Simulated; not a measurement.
# Density of states of glassy 45P₂O₅-55ZnO (mol %)

Glassy 45P₂O₅-55ZnO (mol %). The cell has 85 atoms. It was melted and quenched with a classical force field, then relaxed with the functional used here. Computed with PBEsol (a plane-wave cutoff of 420 eV and the Γ point alone). The curves show what each element contributes.

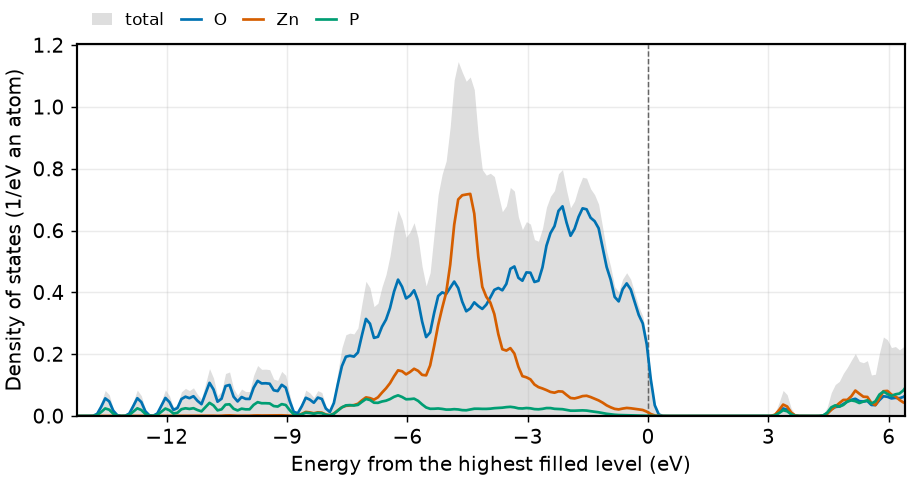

The gap between the highest filled and the lowest empty level is 3.4 eV. Only the Γ point was run; other k-points may narrow this a little. The uppermost 1.5 eV of filled states are almost all O p. Above the gap the curves fall short of the total, since atomic orbitals describe the empty states only in part. The lone peak at 3.4 eV is a single level: the Γ point catches only the bottom of that band, and more k-points would fill the empty stretch above it. Gaps from PBEsol are as a rule too small. This cell is one sample of the disorder; single levels at the edges of the gap, and with them its width, differ from sample to sample.

Measured cost: 19 s on 4 threads of Arm Neoverse V2, shared host (SCF and DOS, PBEsol, Zn11P18O56, 85 atoms, k-mesh 1×1×1, cutoff 420 eV).
